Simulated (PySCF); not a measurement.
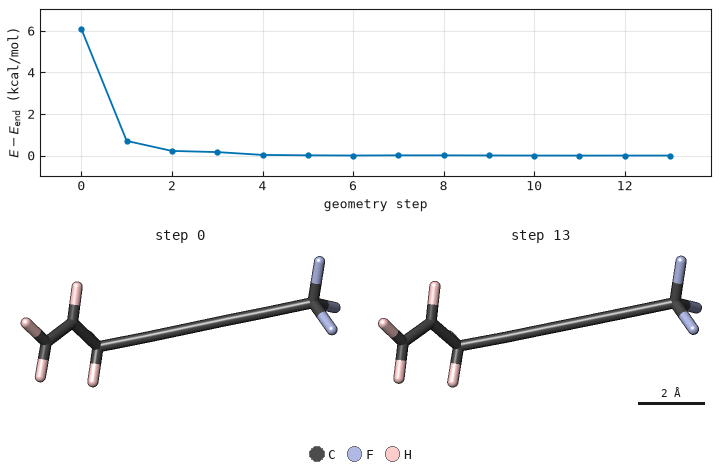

First and last geometry of a relaxation of C$_{8}$H$_{5}$F$_{3}$, with the history of the run. The picture is a stick view, seen from a free direction.

The start comes from GFN2-xTB. Its atoms were then displaced at random by about 0.01 Å.

Theory: PBE0-D3(BJ)/def2-SVP geometry optimisation, gas phase (PySCF 2.14.0, density-fitted response routines). 

Read the history and describe the run.

Answer. It converged. The largest move after the best rigid fit is that of a C atom, 0.095 Å. By element the largest moves are C 0.095 Å, H 0.080 Å, F 0.061 Å. Among the contacts that change: C–C 1.172 → 1.218 Å, C–C 1.495 → 1.454 Å, C–H 1.060 → 1.095 Å, C–H 1.073 → 1.103 Å. Bond angles that change, for instance: H–C–H 109.8° → 106.3°, C–C–C 109.9° → 112.9°. The energy falls by 6.09 kcal/mol in 13 geometry steps.

| step | E − E(0), kcal/mol |
| --- | --- |
| 0 | 0.00 |
| 1 | -5.38 |
| 2 | -5.86 |
| 3 | -5.92 |
| 4 | -6.06 |
| 5 | -6.08 |
| 6 | -6.09 |
| 7 | -6.08 |
| 8 | -6.08 |
| 9 | -6.08 |
| 10 | -6.09 |
| 11 | -6.09 |
| 12 | -6.09 |
| 13 | -6.09 |

Run time: the PBE0-D3(BJ)/def2-SVP geometry optimisation behind this (16 atoms in its input) took 2.3 min (wall time) on one thread of Intel Xeon 6975P-C, with a peak memory of 0.87 GiB. The host was shared, so the time is rough.
